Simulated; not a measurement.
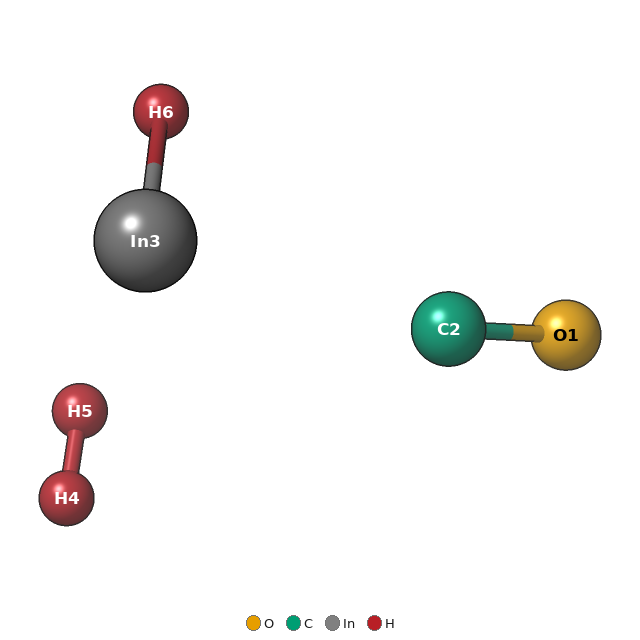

Numbered structure. Computed geometry: PBE0-D4/def2-TZVP optimisation. No frequency run is at hand to confirm it as a minimum.

Which bond is the longest?

In3–H6, 1.862 Å.

The PBE0-D4/def2-TZVP run behind this (6 atoms in its input) took 66 s (wall time) on 2 threads of Intel Xeon at 2.5 GHz. The host was shared, so the time is rough. The program was a development build.
